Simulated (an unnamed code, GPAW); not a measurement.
## 1T-PtSeTe under Ga2SeTe, AA': converging a work function

Aim: the settings at which the work function of 1T-PtSeTe under Ga2SeTe, AA' stops moving. Where a layer proves gapped, the work function hangs on where the smearing puts the Fermi level, and the band edges take its place.

Program: GPAW 26.7.0 and the unnamed code. Level of theory: unnamed-code plane waves; layer without images along its normal, relaxation of atoms and in-plane cell, with D3(BJ) dispersion, in the first sound run; inputs show where later runs differ. Results are calculated unless marked as measured.

## 1. The starting structure

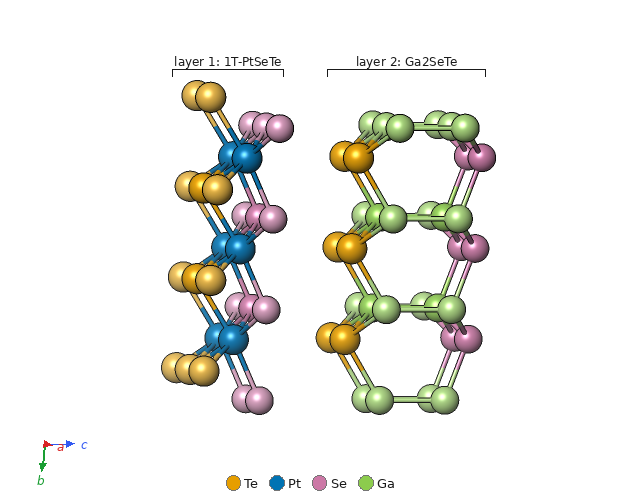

Start, viewed from the side, with the c axis across the page; tellurium orange, platinum blue, selenium pink, gallium green. 1×2×1 cells are drawn. Some periodic images of atoms are drawn too.

The cell holds 7 atoms: 2 Te, 1 Pt, 2 Se and 2 Ga. Cell: a = 3.924 Å, b = 3.924 Å, c = 24.147 Å, α = 90.0°, β = 90.0°, γ = 120.0°. Regions: layer 1: 1T-PtSeTe, 3 atoms (1 Te, 1 Pt and 1 Se); layer 2: Ga2SeTe, 4 atoms (1 Te, 2 Ga and 1 Se). Vacuum lies along c.

## 2. Relaxation

The atoms are relaxed first, since the surface dipole, and with it the work function, follows the positions of the outer layers.

input.yaml reads:

```yaml
crystal:
  lattice:
    - [3.9237, 0.0, 0.0]
    - [-1.96185, 3.3980238768, 0.0]
    - [0.0, 0.0, 24.1466747519]
  atoms:
    - { symbol: Te, position: [0.6666666667, 0.3333333333, 0.2898949885] }
    - { symbol: Pt, position: [0.0, 0.0, 0.3462889734] }
    - { symbol: Se, position: [0.3333333333, 0.6666666667, 0.3864849126] }
    - { symbol: Te, position: [0.0, 0.0, 0.5190083359] }
    - { symbol: Ga, position: [0.3333333333, 0.6666666667, 0.5727401419] }
    - { symbol: Ga, position: [0.3333333333, 0.6666666667, 0.6737892521] }
    - { symbol: Se, position: [0.0, 0.0, 0.7101050115] }
  periodic: [true, true, false]
kpoints:
  mp_grid: { grid: [9, 9, 1] }
hamiltonian:
  xc: pbe
  dispersion: d3bj
scf:
  occupations: { method: fermi_dirac, width: 0.05 }
relax:
  f_tol: 0.01
  max_steps: 90
  cell: {}
```

Command:

```console
> dft run input.yaml --threads 4 --pin off --max-ram 8192MiB --backend cpu --events-out ev --progress --plain --runs-dir out
```

Numbers of over 12 decimals in the logs are rounded to 6 here.

The log of the run:

```text
Warning: crystal.periodic: the lattice vector that does not repeat stood 0.000° off the slab's normal, 24.147 Å along it as the deck builds it. The run solves the slab on a vector along the normal, 44.093 Å long, with every atom where it was (on the deck's vector they left 14.00 Å outside them, and the widest stretch free of ions among them is 3.20 Å). A fractional position that the run reports is one of the run's ce [...]
crystal.periodic: the lattice vector that does not repeat stood 0.000° off the slab's normal, 24.147 Å along it as the deck builds it. The run solves the slab on a vector along the normal, 44.093 Å long, with every atom where it was (on the deck's vector they left 14.00 Å outside them, and the widest stretch free of ions among them is 3.20 Å). A fractional position that the run reports is one of the run's cell, which [...]
Engine: dft, aarch64-unknown-linux-gnu
Pseudopotentials: kind: paw
Pseudopotential: Te, paw, valence charge 16, recommended cutoff 420 eV (normal), Te.paw
Pseudopotential: Pt, paw, valence charge 18, recommended cutoff 420 eV (normal), Pt.paw
Pseudopotential: Se, paw, valence charge 16, recommended cutoff 420 eV (normal), Se.paw
Pseudopotential: Ga, paw, valence charge 13, recommended cutoff 420 eV (normal), Ga.paw
Functional definition: PBE
  parameter kappa = 0.804
  parameter beta = 0.066725
  exchange = pbe_x(kappa = kappa, mu = beta*pi^2/3)
  correlation = pbe_c(beta = beta)
Crystal: 7 atoms, lattice volume = 587.889 Å³
Basis set: ecut = 420 eV, 11631 PW (Γ), exchange–correlation on 54×54×600 points (8 copies of the dense FFT grid, shifted against one another)
Bands: 65, of which v1, the nominal top of the filled ones, is band 54 counted from 1 (53 counted from 0)
Symmetry: 6 space group operations
Space group: P3m1 (ITA 156), of the structure as read, at distance tolerance 8.4e-5 Å
k-points: 12 of 81 (time reversal used)
Non-local potential: Te, projectors of the file, l = 0: 2, l = 1: 2, l = 2: 2, l = 3: 2
Non-local potential: Pt, projectors of the file, l = 0: 3, l = 1: 2, l = 2: 2, l = 3: 1
Non-local potential: Se, projectors of the file, l = 0: 2, l = 1: 2, l = 2: 3, l = 3: 1
Non-local potential: Ga, projectors of the file, l = 0: 2, l = 1: 2, l = 2: 3, l = 3: 1
PAW form: soft (Blöchl's): semilocal exchange-correlation on the pseudo side does not see the compensation charge
PAW one-centre angular grid: Te, 590 points (default); XC on 64 Gauss nodes
PAW one-centre angular grid: Pt, 590 points (default); XC on 64 Gauss nodes
PAW one-centre angular grid: Se, 590 points (default); XC on 64 Gauss nodes
PAW one-centre angular grid: Ga, 590 points (default); XC on 64 Gauss nodes
Initial density: superposition of atomic densities (neutral atoms: chi_scale 0, normalization atom), corrected by the library's trained network
Initial wavefunctions: pseudopotential atomic-orbital guess
Functional: x = pbe(κ = 0.804, μ = 0.219515), c = pbe(β = 0.066725)
SCF iter   1: F=—  HF=-44991.592761 eV  |F-HF|=—  |Δ(HF+E_count)|=         —  Δρ=1.37e-3  dr2=3.92e-2  ethr=1.77e-3  ⟨swp⟩=12.7  Hψ=4316  notcnv=0  defer=22
preconditioner: auto → LDOS  [insulator: Δε(μ)=0.344 eV  Ē_g=12.407 eV  σ=0.050 eV  W_gap=0.92  n_scr=106 (ndim 8)  ℏωp=11.9 eV  f_vac=0.689  D(μ)=0.15/eV (n_scr^D=2)  ε∞_Penn≈1.9  β→1.0]
SCF iter   2: F=—  HF=-44991.606678 eV  |F-HF|=—  |Δ(HF+E_count)|=   1.39e-2  Δρ=1.38e-3  dr2=1.28e-1  ethr=3.63e-5  ⟨swp⟩=4.2  Hψ=2073  notcnv=0  defer=38
SCF iter   3: F=—  HF=-44991.593036 eV  |F-HF|=—  |Δ(HF+E_count)|=   1.36e-2  Δρ=4.07e-4  dr2=1.10e-2  ethr=3.63e-5  ⟨swp⟩=3.3  Hψ=1535  notcnv=0  defer=38
SCF iter   4: F=—  HF=-44991.591775 eV  |F-HF|=—  |Δ(HF+E_count)|=   1.26e-3  Δρ=1.21e-4  dr2=3.22e-4  ethr=1.02e-5  ⟨swp⟩=2.5  Hψ=1174  notcnv=0  defer=35
SCF iter   5: F=—  HF=-44991.591709 eV  |F-HF|=—  |Δ(HF+E_count)|=   6.64e-5  Δρ=3.85e-5  dr2=2.11e-5  ethr=2.98e-7  ⟨swp⟩=3.2  Hψ=1422  notcnv=0  defer=35
SCF iter   6: F=—  HF=-44991.591718 eV  |F-HF|=—  |Δ(HF+E_count)|=   9.03e-6  Δρ=1.87e-5  dr2=1.24e-5  ethr=1.95e-8  ⟨swp⟩=3.4  Hψ=1552  notcnv=0  defer=35
SCF iter   7: F=—  HF=-44991.591716 eV  |F-HF|=—  |Δ(HF+E_count)|=   1.37e-6  Δρ=9.71e-6  dr2=1.99e-6  ethr=1.15e-8  ⟨swp⟩=2.8  Hψ=950  notcnv=0  defer=35
SCF iter   8: F=—  HF=-44991.591716 eV  |F-HF|=—  |Δ(HF+E_count)|=   1.64e-8  Δρ=3.05e-6  dr2=1.94e-7  ethr=1.84e-9  ⟨swp⟩=3.2  Hψ=1373  notcnv=0  defer=35
SCF iter   9: F=-44991.591716 eV  HF=-44991.591716 eV  |F-HF|=1.09e-10  |Δ(HF+E_count)|=   1.70e-8  Δρ=1.00e-6  dr2=1.78e-8  ethr=9.26e-11  ⟨swp⟩=7.0  Hψ=3164  notcnv=0
SCF 1 converged in 9 iterations: F = -44991.591716 eV  dr2 = 1.78e-8
  greatest PAW one-centre occupation: 1.000 electrons in one spin orbital (limit 2), on the Pt atom at site 1 (counted from 0), in its partial waves of l = 0
relax step   1: F+E_penalty+E_count = -44991.59171623 eV  Δ(F+E_penalty+E_count) = +0.000e0 eV  max|allowed force component| = 2.758e0 eV/Å  Δτ_max = 0.0000 Å  P = +6.256 N/m  Ω = 587.889 Å³  fix = [c, alpha, beta]  reactions: c +0.000 N/m  (9 SCF iters, dr2 threshold 1.00e-7 eV, accepted)
Crystal: 7 atoms, lattice volume = 590.825 Å³
Basis set: ecut = 420 eV, 11727 PW (Γ), exchange–correlation on 54×54×600 points (8 copies of the dense FFT grid, shifted against one another)
Initial density: handed on by an earlier stage of this run
Initial wavefunctions: those handed on with the density
iter 1 solved again at ethr=1.17e-4 eV; its pass at ethr=3.10e-3 eV (dr2=1.26e-1 eV) is discarded
SCF iter   1: F=—  HF=-44992.147600 eV  |F-HF|=—  |Δ(HF+E_count)|=         —  Δρ=5.54e-3  dr2=1.27e-1  ethr=1.17e-4  ⟨swp⟩=4.8  Hψ=3821  notcnv=0  defer=1
preconditioner: auto → LDOS  [insulator: Δε(μ)=0.342 eV  Ē_g=12.145 eV  σ=0.050 eV  W_gap=0.93  n_scr=106 (ndim 8)  ℏωp=11.8 eV  f_vac=0.685  D(μ)=0.14/eV (n_scr^D=2)  ε∞_Penn≈1.9  β→1.0]
SCF iter   2: F=—  HF=-44992.165750 eV  |F-HF|=—  |Δ(HF+E_count)|=   1.82e-2  Δρ=2.35e-3  dr2=2.30e-1  ethr=1.17e-4  ⟨swp⟩=5.9  Hψ=2165  notcnv=0  defer=6
preconditioner: auto → Resta (q_TF=auto, 2.055 Å⁻¹)  ε∞=1.9  [insulator: Δε(μ)=0.461 eV  Ē_g=12.202 eV  σ=0.050 eV  W_gap=0.98  n_scr=106 (ndim 8)  ℏωp=11.8 eV  f_vac=0.685  D(μ)=0.05/eV (n_scr^D=0)  ε∞_Penn≈1.9  vacuum switching on, ρ_ref=1.1e-2 e/Å³  β→0.5]
SCF iter   3: F=—  HF=-44992.134774 eV  |F-HF|=—  |Δ(HF+E_count)|=   3.10e-2  Δρ=1.42e-3  dr2=6.50e-2  ethr=1.17e-4  ⟨swp⟩=5.1  Hψ=1442  notcnv=0  defer=34
SCF iter   4: F=—  HF=-44992.130072 eV  |F-HF|=—  |Δ(HF+E_count)|=   4.70e-3  Δρ=9.18e-4  dr2=2.16e-2  ethr=6.02e-5  ⟨swp⟩=3.7  Hψ=1191  notcnv=0  defer=37
[...]
SCF iter   6: F=—  HF=-44992.178733 eV  |F-HF|=—  |Δ(HF+E_count)|=   6.07e-5  Δρ=9.75e-5  dr2=9.33e-5  ethr=6.59e-7  ⟨swp⟩=2.7  Hψ=1375  notcnv=0  defer=32
SCF iter   7: F=—  HF=-44992.178699 eV  |F-HF|=—  |Δ(HF+E_count)|=   3.45e-5  Δρ=2.81e-5  dr2=1.21e-5  ethr=8.64e-8  ⟨swp⟩=3.2  Hψ=1518  notcnv=0  defer=32
SCF iter   8: F=—  HF=-44992.178701 eV  |F-HF|=—  |Δ(HF+E_count)|=   2.00e-6  Δρ=8.56e-6  dr2=1.12e-6  ethr=1.12e-8  ⟨swp⟩=2.8  Hψ=1162  notcnv=0  defer=32
SCF iter   9: F=-44992.178701 eV  HF=-44992.178701 eV  |F-HF|=8.18e-8  |Δ(HF+E_count)|=   3.11e-7  Δρ=3.71e-6  dr2=2.18e-7  ethr=6.48e-10  ⟨swp⟩=6.5  Hψ=3115  notcnv=0
SCF 3 converged in 9 iterations: F = -44992.178701 eV  dr2 = 2.18e-7
relax step   3: F+E_penalty+E_count = -44992.17870110 eV  Δ(F+E_penalty+E_count) = -4.986e-2 eV  max|allowed force component| = 1.523e-1 eV/Å  Δτ_max = 0.1815 Å  P = -0.542 N/m  Ω = 580.522 Å³  energy of the carried Pulay correction = +4.781e-4 eV  fix = [c, alpha, beta]  reactions: c -0.000 N/m  (9 SCF iters, dr2 threshold 7.00e-7 eV, accepted)
[...]
relax step   4: F+E_penalty+E_count = -44992.17951529 eV  Δ(F+E_penalty+E_count) = -8.142e-4 eV  max|allowed force component| = 4.974e-2 eV/Å  Δτ_max = 0.0622 Å  P = +0.023 N/m  Ω = 577.344 Å³  energy of the carried Pulay correction = +6.861e-4 eV  fix = [c, alpha, beta]  reactions: c +0.000 N/m  (8 SCF iters, dr2 threshold 7.00e-7 eV, accepted)
[...]
relax step   5: F+E_penalty+E_count = -44992.18127566 eV  Δ(F+E_penalty+E_count) = -1.760e-3 eV  max|allowed force component| = 2.410e-2 eV/Å  Δτ_max = 0.0475 Å  P = -0.020 N/m  Ω = 577.873 Å³  energy of the carried Pulay correction = +6.514e-4 eV  fix = [c, alpha, beta]  reactions: c -0.000 N/m  (10 SCF iters, dr2 threshold 1.55e-7 eV, accepted)
[...]
relax step   6: F+E_penalty+E_count = -44992.18136607 eV  Δ(F+E_penalty+E_count) = -9.041e-5 eV  max|allowed force component| = 1.381e-2 eV/Å  Δτ_max = 0.0083 Å  P = +0.032 N/m  Ω = 577.796 Å³  energy of the carried Pulay correction = +6.565e-4 eV  fix = [c, alpha, beta]  reactions: c +0.000 N/m  (9 SCF iters, dr2 threshold 3.63e-8 eV, accepted)
[...]
relax step   7: F+E_penalty+E_count = -44992.18137562 eV  Δ(F+E_penalty+E_count) = -9.547e-6 eV  max|allowed force component| = 2.400e-4 eV/Å  Δτ_max = 0.0010 Å  P = +0.000 N/m  Ω = 577.859 Å³  energy of the carried Pulay correction = +6.523e-4 eV  fix = [c, alpha, beta]  reactions: c +0.000 N/m  (7 SCF iters, dr2 threshold 1.19e-8 eV, accepted)
Initial wavefunctions: pseudopotential atomic-orbital guess (no wavefunctions were taken with the density)
iter 1 solved again at ethr=1.76e-6 eV; its pass at ethr=3.10e-3 eV (dr2=1.90e-3 eV) is discarded
SCF iter   1: F=—  HF=-44992.180775 eV  |F-HF|=—  |Δ(HF+E_count)|=         —  Δρ=1.26e-5  dr2=2.95e-7  ethr=1.76e-6  ⟨swp⟩=6.0  Hψ=7057  notcnv=0
eigensolver tolerance schedule: the retry pair's looser diagonalisation over-reported the residual by 6437.71 of it (diagonalisation noise at an unbounded share of the residual, at the tolerance the schedule requests for it); recorded, not acted on — ethr = c·dr2/N_el stays at c = 1.0e-1
SCF iter   2: F=—  HF=-44992.180760 eV  |F-HF|=—  |Δ(HF+E_count)|=   1.48e-5  Δρ=1.20e-5  dr2=1.02e-6  ethr=2.73e-10  ⟨swp⟩=5.5  Hψ=2741  notcnv=0
SCF iter   3: F=—  HF=-44992.180760 eV  |F-HF|=—  |Δ(HF+E_count)|=   3.16e-8  Δρ=6.90e-6  dr2=1.19e-6  ethr=2.73e-10  ⟨swp⟩=2.6  Hψ=1457  notcnv=0
SCF iter   4: F=—  HF=-44992.180760 eV  |F-HF|=—  |Δ(HF+E_count)|=   2.11e-8  Δρ=4.04e-6  dr2=5.96e-7  ethr=2.73e-10  ⟨swp⟩=2.9  Hψ=1127  notcnv=0
SCF iter   5: F=—  HF=-44992.180760 eV  |F-HF|=—  |Δ(HF+E_count)|=   3.37e-8  Δρ=1.48e-6  dr2=5.01e-8  ethr=2.73e-10  ⟨swp⟩=2.2  Hψ=1002  notcnv=0
SCF iter   6: F=—  HF=-44992.180760 eV  |F-HF|=—  |Δ(HF+E_count)|=   5.97e-9  Δρ=7.68e-7  dr2=1.31e-8  ethr=4.64e-11  ⟨swp⟩=2.6  Hψ=1235  notcnv=0
SCF iter   7: F=—  HF=-44992.180760 eV  |F-HF|=—  |Δ(HF+E_count)|=   1.78e-9  Δρ=5.26e-7  dr2=2.33e-9  ethr=1.21e-11  ⟨swp⟩=2.1  Hψ=1138  notcnv=0
SCF iter   8: F=—  HF=-44992.180760 eV  |F-HF|=—  |Δ(HF+E_count)|=  1.67e-10  Δρ=1.88e-7  dr2=1.13e-10  ethr=2.16e-12  ⟨swp⟩=2.8  Hψ=1265  notcnv=0
SCF iter   9: F=—  HF=-44992.180760 eV  |F-HF|=—  |Δ(HF+E_count)|=  3.13e-10  Δρ=7.97e-8  dr2=5.41e-11  ethr=1.00e-12  ⟨swp⟩=2.0  Hψ=1249  notcnv=0
SCF iter  10: F=-44992.180760 eV  HF=-44992.180760 eV  |F-HF|=3.57e-10  |Δ(HF+E_count)|=  4.87e-10  Δρ=3.38e-8  dr2=3.22e-12  ethr=1.00e-12  ⟨swp⟩=8.2  Hψ=4776  notcnv=0
SCF 8 converged in 10 iterations: F = -44992.180760 eV  dr2 = 3.22e-12
relax step   8: F+E_penalty+E_count = -44992.18076030 eV  Δ(F+E_penalty+E_count) = +6.153e-4 eV  max|allowed force component| = 2.639e-4 eV/Å  Δτ_max = 0.0000 Å  P = -0.000 N/m  Ω = 577.859 Å³  fix = [c, alpha, beta]  reactions: c -0.000 N/m  stress off target by 4.81e-4 N/m on what of the cell is left free  SCF on the basis re-selected at this cell (its energy is not comparable with the rows above)  (10 SCF iters)
basis re-selected at this cell: Δ(F+E_penalty+E_count) = +6.153e-4 eV, ΔP = -0.001 N/m vs the last step (what re-selecting the basis moved, of the pressure what is left beyond the Pulay correction that the steps carried, after the strain that the cell walked since its last selection, with what the two solves' SCF thresholds leave and, on support functions, any second-order correction that the steps lacked; it is no m [...]
SCF converged after 10 iterations
Free energy (F): -44992.180760 eV
Harris-Foulkes:  -44992.180760 eV  (|F-HF|=3.57e-10)
Internal energy: -44992.180007 eV  (E = F + TS)
E sigma→0 (E₀):  -44992.180384 eV
Entropy (-TS):   -0.000753 eV (-0.108 meV/atom)
Fermi energy:    -4.524726 eV
--- Per-component energies (eV) ---
  E_band       = -3230.358727
  E_kinetic    = 1466.137874
  E_local      = -548702.431612  (includes V_loc(G=0)·N_el)
  E_nonlocal   = -763.382681
  E_hartree    = 273512.664449
  E_xc         = -856.615957
  E_vxc        = -822.817886  (∫ρ·V_xc dr)
  E_paw        = -26578.871542  (= ΣΔE_a)
  E_vpaw       = -1433.191843  (= ΣTr[D̂ρ^β])
  E_aug_tail   = -0.001587  (compensation charges beyond the density's cutoff)
  E_ewald      = 256932.589886
  E_disp       = -2.268837  (pairwise vdW)
  E_smearing   = -0.000753  (= −TS)
  E_closure    = -0.000000  (closes the sum)
  Σ components = -44992.180760   (vs F -44992.180760, Δ=0.00e0)
--- Forces (eV/Å), atoms counted from 1 ---
  atom   1  Te     0.00000000     0.00000000    -0.00003841
  atom   2  Pt    -0.00000000    -0.00000000     0.00001358
  atom   3  Se    -0.00000000    -0.00000000     0.00013790
  atom   4  Te     0.00000000    -0.00000000     0.00003675
  atom   5  Ga    -0.00000000     0.00000000    -0.00002037
  atom   6  Ga     0.00000000     0.00000000    -0.00026398
  atom   7  Se     0.00000000    -0.00000000     0.00013418
  max |Σ_I F_I| component: 3.54e-7 eV/Å
--- 2D stress c σ (N/m, compression-positive) ---
       -0.000481       0.000000       0.000000
       -0.000000      -0.000481       0.000000
        0.000000       0.000000      -0.000000
  P = ½ c Tr σ = -0.0005 N/m
--- Relaxed structure (7 steps of the walk, 7 accepted, 1 SCFs on fresh bases) ---
  F+E_penalty+E_count = -44992.18076030 eV   max|allowed force component| = 2.639e-4 eV/Å   (the final SCF, on the basis selected at the relaxed cell)
  cell:  # Å, volume = 577.8589 Å³
    - [3.890085, 0, 0]
    - [-1.945042, 3.368912, 0]
    - [0, 0, 44.093350]
  atoms:
    - { symbol: Te, position: [0.666667, 0.333333, 0.153952] }
    - { symbol: Pt, position: [-1.0573552613708229e-17, -5.022437492359592e-17, 0.185809] }
    - { symbol: Se, position: [0.333333, 0.666667, 0.214787] }
    - { symbol: Te, position: [-1.0573552613708229e-17, -5.022437492359592e-17, 0.282904] }
    - { symbol: Ga, position: [0.333333, 0.666667, 0.313992] }
    - { symbol: Ga, position: [0.333333, 0.666667, 0.369400] }
    - { symbol: Se, position: [-1.0573552613708229e-17, -5.022437492359592e-17, 0.394923] }
```

It took 1.9 min on 4 threads of Arm Neoverse V1, shared host; peak memory 1.3 GiB; 7.2 min of CPU time.

Relaxation path:

```tsv
step	energy less that of the first step (eV)	largest force component (eV/Å)	volume (Å³)
1	0.0000	2.7582	587.89
2	-0.5371	0.5885	590.83
3	-0.5870	0.1523	580.52
4	-0.5878	0.0497	577.34
5	-0.5896	0.0241	577.87
6	-0.5896	0.0138	577.80
7	-0.5897	0.0002	577.86
8*	-0.5890	0.0003	577.86
```

Relaxation steps marked * repeat the geometry before them on a plane-wave basis chosen anew for their cell, so energy and pressure can jump there.

The run keeps the 6 symmetry operations that it works with, so distortions that break them were not tested.

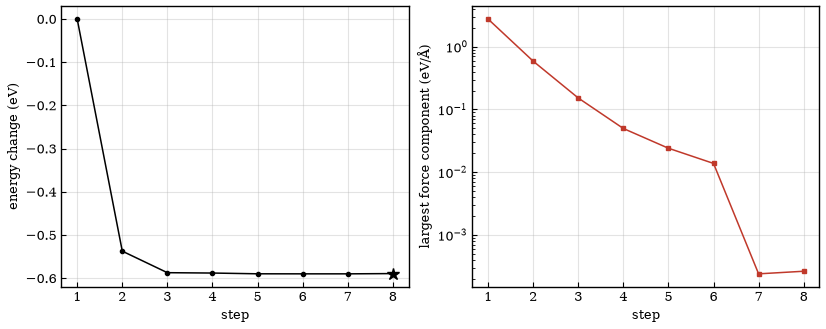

Energy and largest force along the relaxation. Stars mark steps on a basis chosen anew.

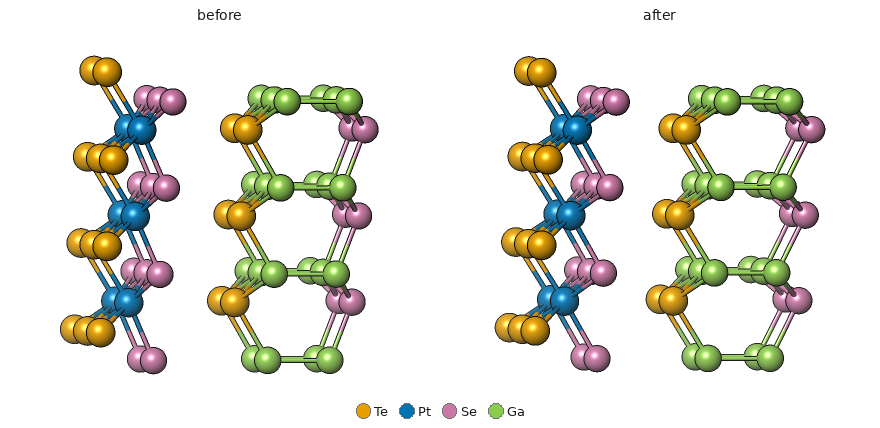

The structure before and after the relaxation, drawn at the same scale.

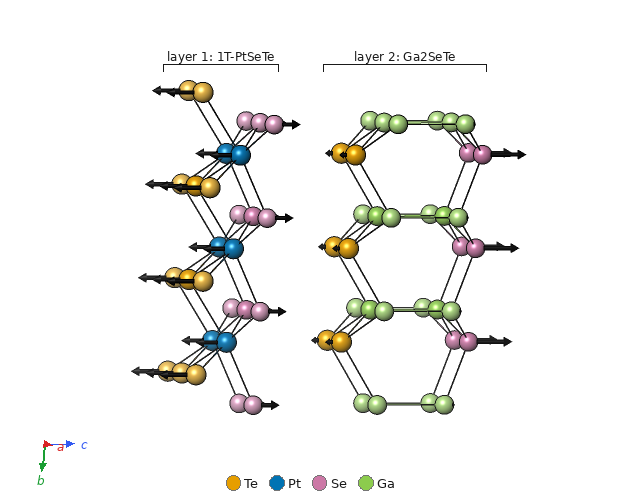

Displacements in the relaxation, exaggerated, measured against the changing cell; the longest in the cell stands for 0.27 Å. 1×2×1 cells are drawn. Some periodic images of atoms are drawn too.

```tsv
cell as run	before	after	change
a (Å)	3.924	3.890	-0.9 %
b (Å)	3.924	3.890	-0.9 %
```

The atoms that moved most (Å, along periodic axes as changes of fractional coordinates times the final cell, across vacuum about the mean position):

```tsv
atom	dx	dy	dz	length
Se7	0.000	0.000	0.267	0.267
Te1	0.000	0.000	-0.212	0.212
Pt2	0.000	0.000	-0.169	0.169
Se3	0.000	0.000	0.138	0.138
Te4	0.000	0.000	-0.058	0.058
Ga6	0.000	0.000	0.018	0.018
Ga5	0.000	0.000	0.015	0.015
```

This step gave:

```
free energy         : -44992.1808 eV
smearing term TS    : 7.53e-4 eV
gap by band count   : 0.4594 eV
symmetry operations : 6
```

The relaxation lowered the energy of the cell by 0.589 eV.

[end of part 1 of 3]

[Logs are printed without paths, hosts, clocks, repeated set-up lines and the standing remarks that a program may print on its own settings, such as how far it seeks lower states.]

[Hosts, paths, dates, database ids (printed as entryN), source tags and the programs' standing remarks are cut or masked in the printed files.]
